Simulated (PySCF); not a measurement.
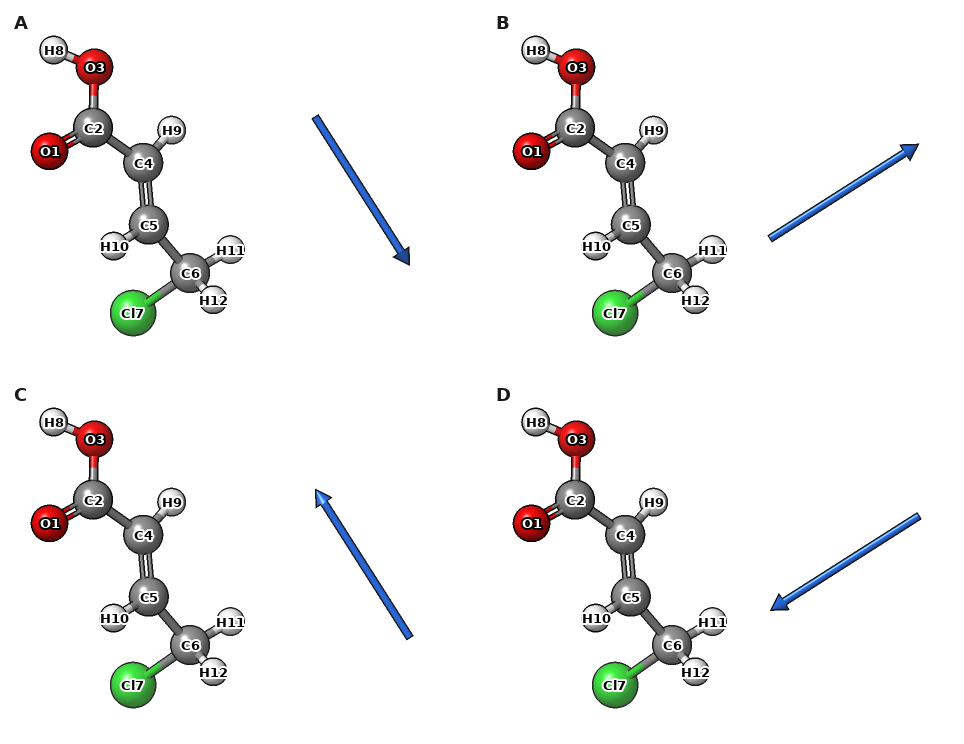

The same molecule four times, each with an arrow. Geometry: a frame of a GFN2-xTB molecular-dynamics simulation, not a minimum. Level of theory: PBE0/pcSseg-1, gas phase (PySCF 2.14.0).

Which arrow points along the dipole moment, from the negative to the positive end?

Answer. B. The dipole moment is 2.44 D; it points from the side of Cl7 to the side of H9 (the outermost atoms at the two ends).

The PBE0/pcSseg-1 NMR shielding run behind this (12 atoms in its input) took 36 s on one thread (processor not recorded).
